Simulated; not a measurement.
A series of calculations on SiH$_{2}$ClF$_{3}$

### Relaxation

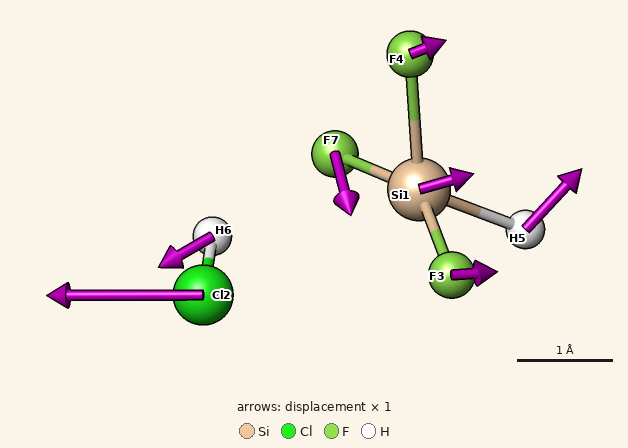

A relaxation of SiH2ClF3 (started from a transition state, displaced along its imaginary mode). The starting structure is drawn; purple arrows show the displacements, at their true length. The two geometries are superimposed by the best rigid fit.

A ball-and-stick model, seen from a free direction.

Theory: RKS PBE0-D4/def2-TZVP. Settings: force threshold 0.005 eV/Å; at most 200 steps.

### Which element moves most?

Chlorine: up to 1.71 Å, against 0.89 Å for hydrogen.

### What did the optimiser do to the structure, and how much energy did it gain?

The atom that moves furthest after the best rigid fit is Cl2 (1.71 Å). By element the largest moves are Cl 1.71 Å, H 0.89 Å, F 0.86 Å, Si 0.61 Å. Near-neighbour distances that change, for instance: Si1–Cl2 2.556 → 4.698 Å, Cl2–H6 1.167 → 1.281 Å, Si1–F3 1.628 → 1.570 Å, Si1–F7 1.610 → 1.582 Å. Among the angles between lasting bonds that change: F3–Si1–F7 152.9° → 107.7°, H5–Si1–F7 92.0° → 110.1°, F3–Si1–H5 97.7° → 111.2°. Over 30 accepted moves (33 points after the start) the energy falls by 166.9 kJ/mol. The largest force component goes from 4.6 to 0.0014 eV/Å. The line search rejected the trial steps at points 14, 16, 17 of the run, counted from 0.

### Relaxation

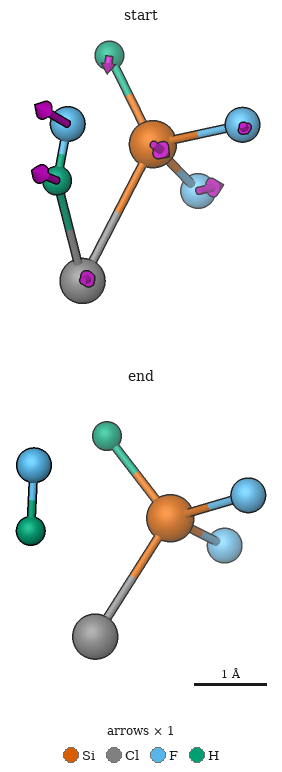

The structure of SiH$_{2}$ClF$_{3}$ (started from a transition state, displaced along its imaginary mode) before (top) and after (bottom) a relaxation, at one scale. The purple arrows give the displacements, at their true length.

The picture is a ball-and-stick view, seen from a free direction.

These are results of RKS PBE0-D4/def2-TZVP, not measurements.

Input
```yaml
crystal:
  periodic: [false, false, false]
  atoms:
    - {symbol: Si, position_ang: [-0.407412, -0.247896, -0.239600]}
    - {symbol: Cl, position_ang: [1.780315, -0.117967, -0.482267]}
    - {symbol: F, position_ang: [-0.514219, -1.244076, -1.459541]}
    - {symbol: F, position_ang: [-1.107489, 1.072860, -0.759982]}
    - {symbol: H, position_ang: [-1.189277, -0.974611, 0.793413]}
    - {symbol: H, position_ang: [1.072055, 0.703566, 0.889607]}
    - {symbol: F, position_ang: [0.366026, 0.808124, 1.258470]}
basis:
  gaussian: {orbitals: def2-TZVP}
hamiltonian: {xc: pbe0, dispersion: d4}
relax: {f_tol: 0.005, max_steps: 200}
```

Command:
```bash
dft run in.yaml --threads 4 --pin off --events-out ev --progress --plain --max-ram 9574MiB
```

### What changed between the two?

The largest move after the best rigid fit is that of F7, 0.81 Å. By element the largest moves are F 0.81 Å, H 0.65 Å, Si 0.45 Å, Cl 0.33 Å. Some distances before and after: Si1–F7 1.989 → 3.227 Å, Si1–H6 2.090 → 3.067 Å, Cl2–F7 2.427 → 3.171 Å, Cl2–H6 1.749 → 2.472 Å. Bond angles that change, for instance: Cl2–Si1–H5 128.9° → 111.6°, Cl2–Si1–F3 91.1° → 107.3°, F3–Si1–H5 101.1° → 110.2°. After 14 accepted moves (15 points after the start) the energy has fallen by 42.8 kcal/mol. Largest force component: 12 eV/Å at the start, 0.0046 eV/Å at the end. The line search rejected the trial step at point 9 of the run, counted from 0. The forces were under the threshold at step 11 (counted from 0), but the run went on from there. Cost: 38 s on 4 threads of Arm Neoverse V1 (shared host).

### Reaction

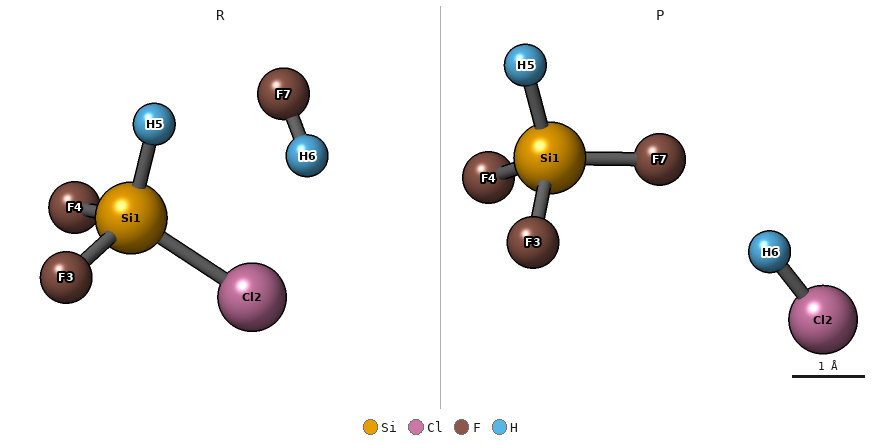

Reactant (R) and product (P) of one elementary step of SiH2ClF3. A ball-and-stick model, seen at a tilt.

Stationary points at PBE0-D4/def2-TZVP, single-point energies with CCSD(T)/CBS, PBE0-D4, r2SCAN-D4 (def2-TZVPP where no basis is named). The energies are electronic, without zero-point or thermal terms, and both ends are the minima reached downhill from the saddle, with any fragments still in contact. CCSD(T)/CBS stands for a frozen-core estimate: MP2 correlation extrapolated from def2-TZVPP and def2-QZVPP, CCSD(T) minus MP2 from the smaller set.

R:
```xyz
7

Si   -0.4716   -0.4676   -0.6192
Cl    1.5604   -0.3082   -0.6539
F    -0.8845   -1.4460   -1.7843
F    -1.0831    0.9459   -0.9401
H    -0.9502   -0.9797    0.6627
H     1.2777    1.0495    1.3923
F     0.5513    1.2061    1.9426
```

P:
```xyz
7

Si   -1.1573   -0.3051   -0.0757
Cl    3.3845    0.8899    0.0355
F    -0.8240   -1.3760   -1.1746
F    -1.6091    1.0216   -0.7840
H    -2.1855   -0.7909    0.8401
H     2.2152    0.5582    0.4413
F     0.1762    0.0023    0.7174
```

What is the transition state like, and how high is the barrier?

Counted by bonded pieces, R holds HF + SiHClF₂ and P holds HCl + SiHF₃. From R over the saddle to P, bonds form: Si1–F7 (3.23 → 1.80 → 1.58 Å), Cl2–H6 (2.47 → 1.46 → 1.28 Å). Bonds break: Si1–Cl2 (2.04 → 2.38 → 4.70 Å), H6–F7 (0.92 → 1.24 → 2.13 Å). The saddle has one imaginary mode, 649i cm⁻¹. With CCSD(T)/CBS the barrier is 30.0 kcal/mol from R and 42.3 kcal/mol from P, and P lies 12.3 kcal/mol below R.

```tsv
level	barrier from R (kcal/mol)	barrier from P (kcal/mol)	P less R (kcal/mol)
CCSD(T)/CBS	30.0	42.3	−12.3
PBE0-D4	26.4	36.8	−10.3
r2SCAN-D4	23.9	35.6	−11.7
```

Against CCSD(T)/CBS, PBE0-D4 comes closest on the barrier from R (−3.5 kcal/mol) and r2SCAN-D4 misses most (−6.1 kcal/mol).

Saddle geometry:

```xyz
7

Si   -0.4892   -0.1970   -0.1478
Cl    1.8690   -0.0528   -0.4355
F    -0.4583   -1.2025   -1.3888
F    -1.1506    1.0855   -0.7867
H    -1.2637   -1.0027    0.7994
H     1.3124    0.6248    0.7283
F     0.1804    0.7447    1.2313
```

The saddle point in the same view, with dashed sticks for the bonds that form or break:

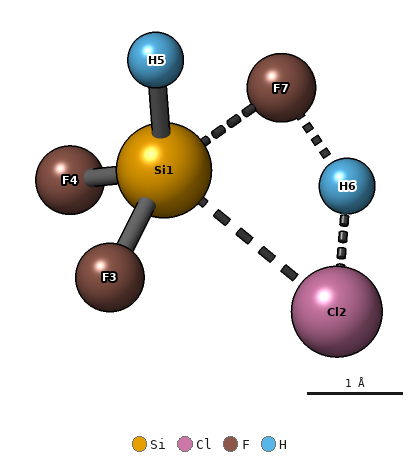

Limits of the set-up: the start holds two separate molecules, 2.5 Å apart at their closest, whose relative position is a soft coordinate.
